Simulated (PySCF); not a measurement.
# C5H11FO: what the fields show

Input

```
{"job": {"kind": "uv", "xc": "B3LYP", "basis": "def2-SVPD", "nstates": 8, "ntriplets": 3}, "charge": 0, "multiplicity": 1}
C      2.931753     0.096578     0.248353
O      1.594521     0.412184    -0.032939
C      0.815079    -0.723712    -0.337154
C     -0.631674    -0.283960    -0.533688
C     -1.255424     0.177824     0.780187
C     -2.641906     0.773241     0.599388
F     -1.357947    -0.919160     1.625929
H      3.418922    -0.378721    -0.613102
H      3.007088    -0.579505     1.109693
H      3.434144     1.034399     0.477131
H      0.875678    -1.455386     0.482574
H      1.193604    -1.204385    -1.253095
H     -1.210780    -1.117969    -0.932057
H     -0.656492     0.542536    -1.243086
H     -0.582898     0.880452     1.286302
H     -3.075055     1.003772     1.569604
H     -2.578374     1.684879     0.013280
H     -3.288998     0.063253     0.089186
```

Launched as:

```sh
OMP_NUM_THREADS=1 python probes_run.py task.json out
```

Geometry: GFN2-xTB.

All numbers below come from B3LYP/def2-SVPD, SCF density, gas phase (PySCF).

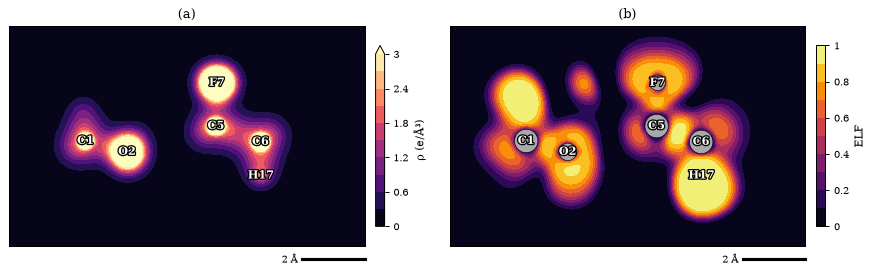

Figure 1. (a) total electron density; (b) electron localisation function on the plane of atoms C6, C5 and F7. Grey discs cover the atomic cores in the ELF map.

### Interpret the plot.

The section cuts through C, O, F and H sites.
C–F (1.39 Å): ρ is about 2 e/Å³ halfway, with its minimum of 1.5 e/Å³ about 0.5 Å from C; the ELF peaks at about 0.85 between the atoms: a shared but strongly polarised pair.
C–O (1.40 Å): ρ at the midpoint is about 2.1 e/Å³, with its minimum of 1.8 e/Å³ about 0.5 Å from C; the ELF peaks at about 0.90 between the atoms (a shared but strongly polarised pair).
C–C (1.52 Å): the density is about 1.7 e/Å³ at the midpoint; the ELF peaks at about 0.95 between the atoms; a covalent bond.
C–H (1.09 Å): ρ at the midpoint is about 2 e/Å³; the ELF climbs to about 1 towards the hydrogen, as it does in any bond to H: an ordinary covalent bond to hydrogen.
The ELF also peaks beside O2 and F7, away from the bonds: lone-pair regions.

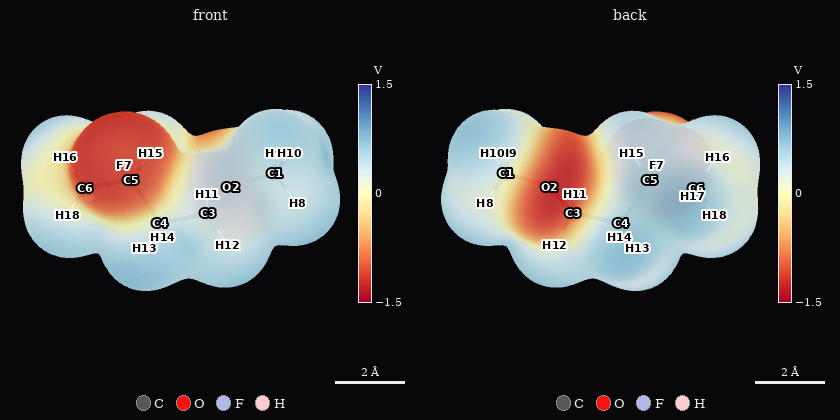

Figure 2. The electrostatic potential painted on the density surface at 0.002 e/bohr³, seen from the front and from behind; the colour scale runs from red (negative) to blue (positive).

### Describe the electrostatic potential map.

The most negative region (about −1.3 V, or −30 kcal/mol for a unit charge) lies over O2, the most positive (about +0.8 V, or +18 kcal/mol for a unit charge) over H13, H14 and H17. O2 is a likely acceptor of a hydrogen bond.

### How polar is the molecule by this calculation?

Its dipole moment is 1.39 D.

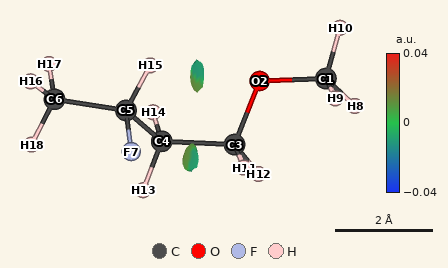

Figure 3. Non-covalent interaction (NCI) plot: the surface where the reduced density gradient is 0.5, for densities under 0.05 a.u., coloured by sign(λ₂)ρ; seen at a tilt.

### Which non-covalent interactions does the plot reveal?

Near H11, F7 and C3: mostly steric crowding (olive to red); near H15, O2 and C5: mostly steric crowding (olive to red).

The TDDFT B3LYP/def2-SVPD run behind this (18 atoms in its input) needed 89 s on one thread of Arm Neoverse N1, with a peak memory of 0.88 GiB. The host was shared with other jobs.
